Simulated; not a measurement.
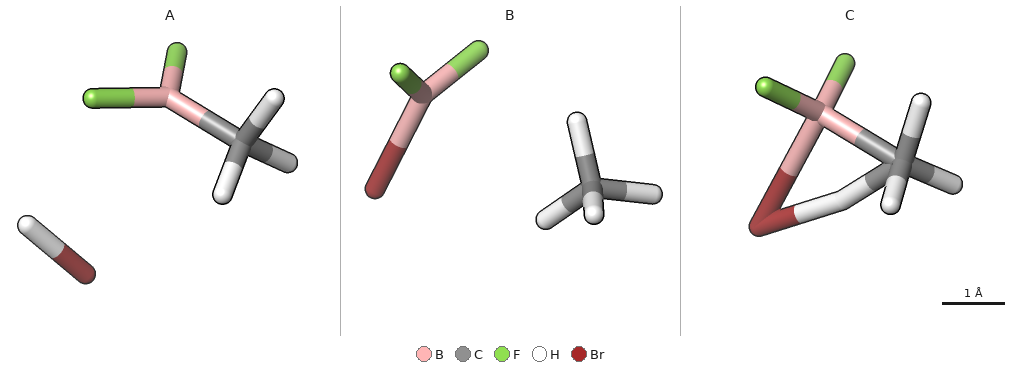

Three geometries of CH4BBrF2: a saddle point and the two relaxed ends that it joins, in shuffled order. The picture is a stick view, seen at a tilt. Sticks join atoms that are closer than about 1.2 times the sum of their covalent radii (a little more with hydrogen).

Stationary points at PBE0-D4/def2-TZVP, single-point energies with CCSD(T)/CBS, CAM-B3LYP-D4, PBE-QIDH, r2SCAN0-D4, B3LYP-D4, r2SCAN-D4 (def2-TZVPP where no basis is named). The energies are electronic, without zero-point or thermal terms, and both ends are the relaxed geometries reached downhill from the saddle, with any fragments still in contact. CCSD(T)/CBS stands for a frozen-core estimate: MP2 correlation extrapolated from def2-TZVPP and def2-QZVPP, CCSD(T) minus MP2 from the smaller set.

**Identify the saddle point and describe the reaction.**

Frame C is the saddle point. Counted by bonded pieces, A holds CH₃BF₂ + HBr and B holds BBrF₂ + CH₄. From A over the saddle to B, bonds form: B–Br (3.49 → 2.33 → 1.90 Å), C–H (4.00 → 1.39 → 1.09 Å). Bonds break: B–C (1.55 → 1.72 → 3.50 Å), Br–H (1.42 → 1.74 → 3.35 Å). The saddle has one imaginary mode, 944i cm⁻¹. The end B keeps a soft imaginary mode of 61i cm⁻¹, so it isn't quite a minimum. With CCSD(T)/CBS the barrier is 35.7 kcal/mol from A and 47.6 kcal/mol from B, and B lies 11.9 kcal/mol below A.

| level | barrier from A (kcal/mol) | barrier from B (kcal/mol) | B less A (kcal/mol) |
| --- | --- | --- | --- |
| CCSD(T)/CBS | 35.7 | 47.6 | −11.9 |
| CAM-B3LYP-D4 | 36.8 | 47.6 | −10.8 |
| PBE-QIDH | 32.8 | 44.9 | −12.2 |
| r2SCAN0-D4 | 30.9 | 43.0 | −12.1 |
| B3LYP-D4 | 34.8 | 46.4 | −11.7 |
| r2SCAN-D4 | 27.9 | 40.4 | −12.5 |

Against CCSD(T)/CBS, B3LYP-D4 comes closest on the barrier from A (−0.9 kcal/mol) and r2SCAN-D4 misses most (−7.8 kcal/mol).

Limits of the set-up: the start holds two separate molecules, 2.6 Å apart at their closest, whose relative position is a soft coordinate.

Run times: 18 of the runs behind this (inputs of 9 atoms) needed 1.3 s to 1.8 min of wall time each (median 2.5 s), on 8 threads of AMD EPYC 7R43. Among them: B3LYP-D4/def2-TZVPP (3 runs), 1.3 to 2.5 s each; CAM-B3LYP-D4/def2-TZVPP (3 runs), 1.5 to 2.6 s each; r2SCAN-D4/def2-TZVPP (3 runs), 1.6 to 2.9 s each; r2SCAN0-D4/def2-TZVPP (3 runs), 2 to 4.1 s each; PBE0-D4/def2-TZVP vibrational analysis (3 runs), 62 s to 1.8 min each. The times give a sense of scale, and aren't a controlled comparison. The hosts were shared, so the times are rough. The program was a development build.
